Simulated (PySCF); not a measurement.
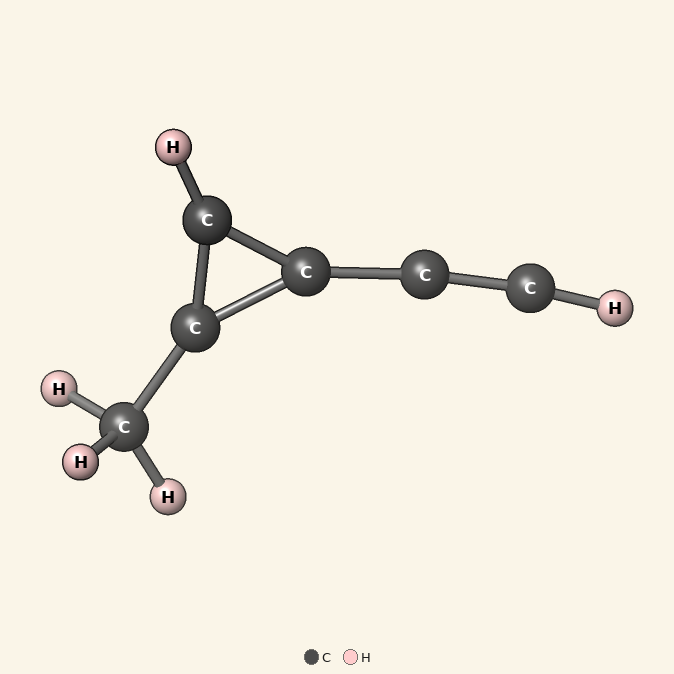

The species has charge +1 and is a spin singlet. Geometry: a frame of a GFN2-xTB molecular-dynamics simulation, not a minimum. Level of theory: PBE0/def2-SVPD, gas phase (PySCF 2.14.0). Excitations: vertical, linear response.

Computed properties:

The species is C6H5(+) (`C#Cc1c[c+]1C`).
- HOMO energy (Kohn–Sham orbital): −13.35 eV
- LUMO energy (Kohn–Sham orbital): −7.55 eV
- HOMO–LUMO gap: 5.81 eV
- mean static polarisability: 61.0 bohr³
- lowest vertical singlet excitation: 3.89 eV
- its oscillator strength: 0.000
- brightest of the 5 lowest singlets: 5.34 eV
- its oscillator strength: 0.15

The TDDFT PBE0/def2-SVPD run behind this (11 atoms in its input) took 12 s of wall time on one thread (processor not recorded).
